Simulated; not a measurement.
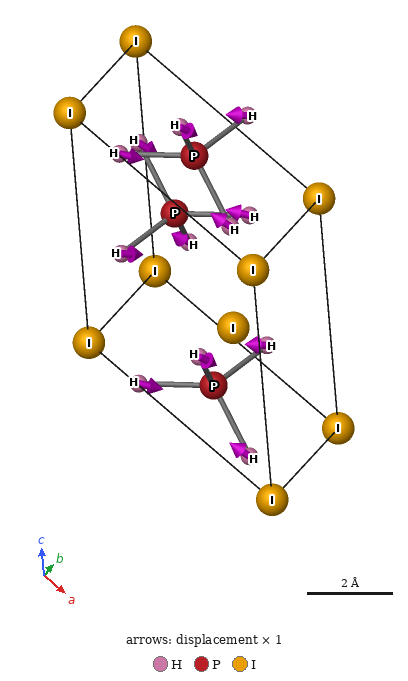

A relaxation of crystalline PH₄I (built on the zircon type) (coarse preliminary run). The starting structure is drawn; purple arrows show the displacements (the part carried along by the change of the cell is left out), at their true length.

Style: ball-and-stick. Shown: the cell of the calculation, slightly off an axis.

Case: zircon type (I4_1/amd, No. 141).

All numbers below come from DFT PBE, scalar-relativistic, plane waves, PAW. Settings: plane-wave cutoff 420 eV; k-point mesh 4 × 4 × 4; occupations gaussian; smearing width 0.1 eV; no spin polarisation; cell and atoms relaxed; force threshold 0.04 eV/Å; at most 70 steps.

Atoms of which element are displaced furthest, and by how much?

Answer. Hydrogen: up to 0.61 Å, against 0.00 Å for iodine.

What did the optimiser do to the structure, and how much energy did it gain?

Answer. The largest moves relative to the cell, 0.61 Å, are those of H atoms. I and P stay in place. The volume changes by +4.6 %, with a = b = c 6.404 → 6.495 Å (+1.4 %), α 106.9° → 111.5°, β 106.9° → 111.5°, γ 114.7° → 105.5°. Among the contacts that change: H–P 1.871 → 1.440 Å. The space group stays I4_1/amd (No. 141). Over 7 accepted moves (8 points after the start) the energy falls by 620 meV per atom. Largest force component: 1.8 eV/Å at the start, 0.011 eV/Å at the end. Pressure: −7.41 GPa at the start and 0.09 GPa at the end. The SCF was repeated once at an unchanged geometry on a basis and grid sized afresh for the cell, which shifted the energy by 1.8 meV per atom at most.

Limits of the set-up: layers or molecules are held without a dispersion correction, so their spacing is unreliable.

Cost: the PBE cell relaxation behind this (12 atoms in its input) took 55 s of wall time on one thread of Arm Neoverse V2, with a peak memory of 0.46 GiB. Launch command: `dft run input.yaml --threads 1 --pin off --max-ram 2560MiB --backend cpu --events-out ev --progress --plain --runs-dir out`. The host was shared, and the program was a development build.
